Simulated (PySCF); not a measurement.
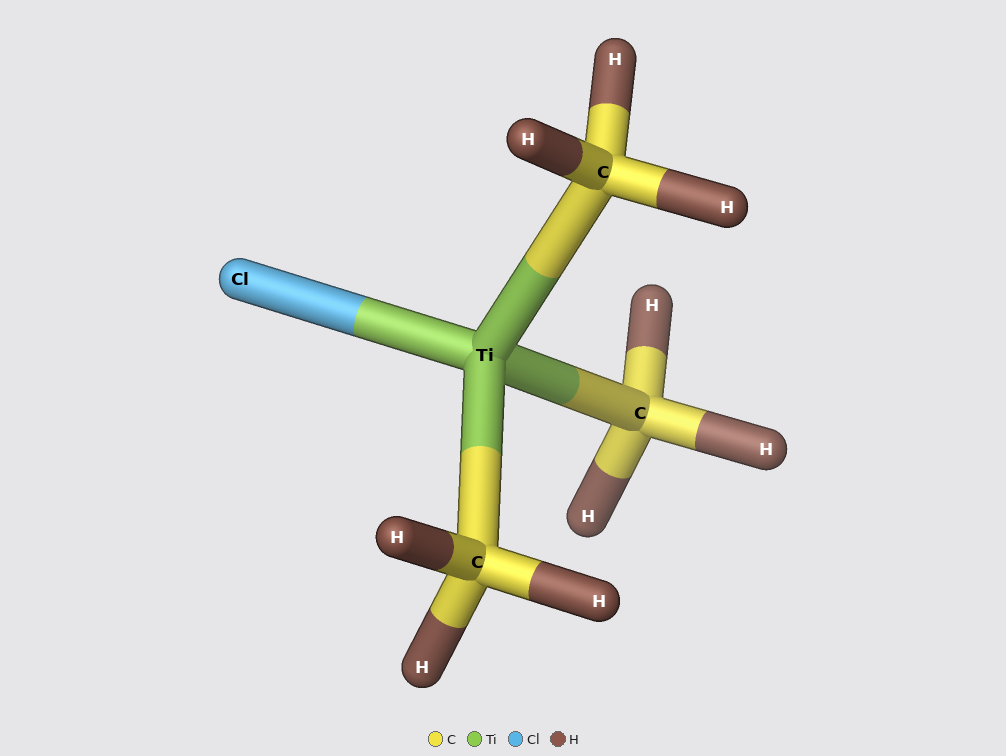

The species is neutral and a spin singlet. The computed structure is the end point of a GFN2-xTB optimisation. No frequency run is at hand to confirm it as a minimum. Method: B3LYP/def2-SVPD, gas phase (PySCF 2.14.0). Excitations: vertical, linear response.

What does the calculation give?

The species is C3H9ClTi (`[CH3][Ti]([CH3])([CH3])[Cl]`).
- dipole moment: 1.73 D
- HOMO energy (Kohn–Sham orbital): −7.87 eV
- LUMO energy (Kohn–Sham orbital): −2.42 eV
- HOMO–LUMO gap: 5.46 eV
- mean static polarisability: 96.4 bohr³
- lowest vertical singlet excitation: 3.45 eV
- its oscillator strength: 0.000

The geometry is semi-empirical. Around Ti such bond lengths and angles can be off by a tenth of an ångström or more and by several degrees, and values that hang on the shape move with them.

Time and hardware: the TDDFT B3LYP/def2-SVPD run behind this (14 atoms in its input) took 23 s of wall time on one thread (processor not recorded).
